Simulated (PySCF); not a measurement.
**C$_{6}$H$_{17}$NSi: density, localisation and related maps**

The calculation's input:

```
{"job": {"kind": "nmr", "xc": "PBE0", "basis": "pcSseg-1"}, "charge": 0, "multiplicity": 1}
Si     0.642540     1.444933     0.009572
H      0.609050     1.731684     1.488135
C      2.428808     1.077436    -0.443927
H      3.043821     1.983350    -0.319914
H      2.500704     0.752594    -1.493912
H      2.864118     0.288751     0.187419
C      0.055416     2.965367    -0.923529
H     -0.969025     3.249814    -0.637177
H      0.071794     2.782827    -2.009641
H      0.713046     3.824088    -0.717844
N     -0.451486     0.165344    -0.441671
C     -0.701507    -1.106799     0.229846
C     -1.752486    -0.936477     1.334716
C     -1.203458    -2.111025    -0.809190
C      0.600074    -1.621564     0.842331
H     -1.274543     0.487872    -0.942218
H     -1.974339    -1.889705     1.840694
H     -1.404132    -0.214594     2.089260
H     -2.694130    -0.552816     0.911953
H     -2.135406    -1.752426    -1.276321
H     -1.413992    -3.091134    -0.353689
H     -0.455810    -2.242483    -1.604945
H      0.992150    -0.919194     1.595785
H      1.366664    -1.768103     0.066853
H      0.432178    -2.584002     1.348035
```

Command:

```sh
OMP_NUM_THREADS=2 python probes_run.py task.json out
```

Geometry: PBE0-D3(BJ)/def2-SVP.

All numbers below come from PBE0/pcSseg-1, SCF density, gas phase, non-relativistic in PySCF.

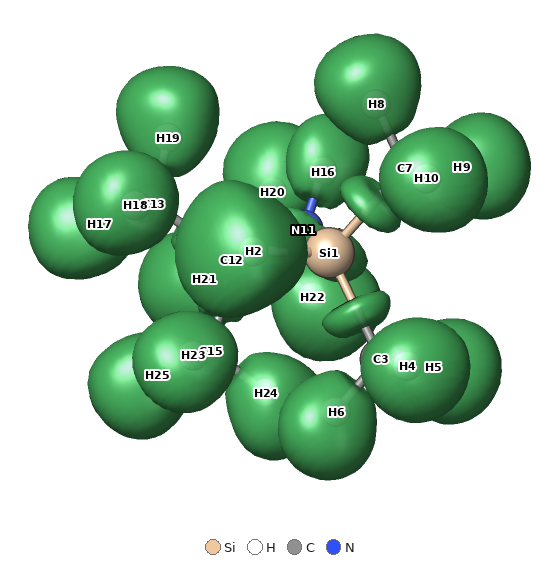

Figure 1. Isosurface of the ELF at 0.85 (green), seen at an oblique angle. Core shells and regions of very low density are left out.

Q: Where are the electrons localised?

A: The ELF exceeds this value in three regions between bonded C–C atoms (shared pairs), one region between bonded C–N atoms (shared pairs), two regions between bonded C–Si atoms (shared pairs), 17 regions around hydrogen nuclei and one region wrapped around N (its valence shell). Along the contacts the grid gives the following. C–N (1.46 Å): the ELF peaks at about 0.90 between the atoms, as expected for a covalent bond. C–C (1.53 Å): the ELF peaks at about 0.95 between the atoms, as expected for a covalent bond.

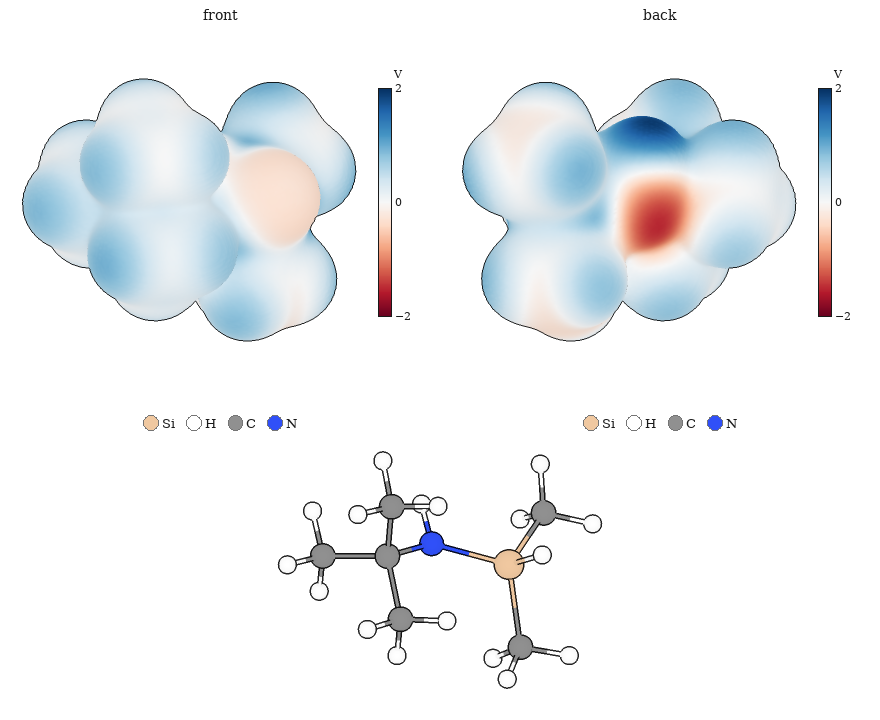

Figure 2. The molecular electrostatic potential painted on the density surface at 0.004 e/bohr³, seen from the front and from behind; red is negative and blue positive. The bare structure is drawn below in the same view.

Q: Describe the electrostatic potential map.

A: The most negative region (about −1.4 V) lies over N11, the most positive (about +1.8 V) over H16. N11 is a likely acceptor of a hydrogen bond.

Q: What dipole moment does the calculation give?

A: Its dipole moment is 0.68 D.

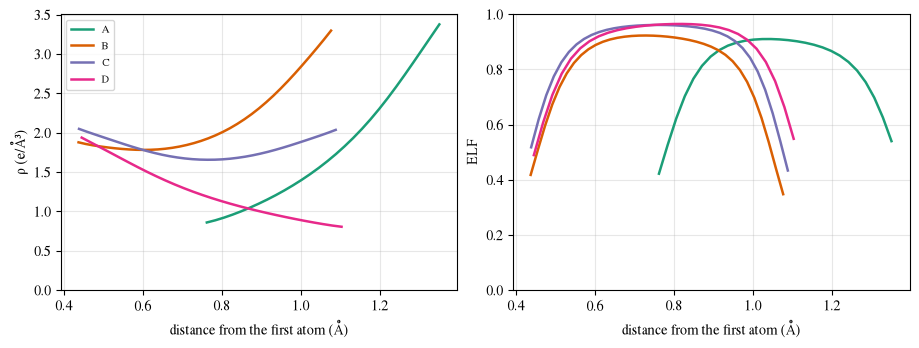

Figure 3. Total electron density and electron localisation function along straight lines between neighbouring atoms. The curves leave out the atomic cores.

Q: Which curve belongs to which contact (C–C, C–N, C–Si and Si–N)? The first atom named is at distance zero.

A: Curve A: Si–N (1.74 Å): the density is about 1 e/Å³ at the midpoint; the ELF peaks at about 0.90 between the atoms; a polar covalent bond. Curve B: C–N (1.46 Å): ρ is about 1.9 e/Å³ halfway; the ELF peaks at about 0.90 between the atoms; a covalent bond. Curve C: C–C (1.53 Å): ρ at the midpoint is about 1.7 e/Å³; the ELF peaks at about 0.95 between the atoms: a covalent bond. Curve D: C–Si (1.88 Å): the density is about 0.95 e/Å³ at the midpoint; the ELF peaks at about 0.95 between the atoms: localised, covalent bonding.

Time and hardware: the PBE0/pcSseg-1 NMR shielding run behind this (25 atoms in its input) took 58 s on 2 threads of Intel Xeon Platinum 8259CL, with a peak memory of 2 GiB. The host was shared with other jobs.
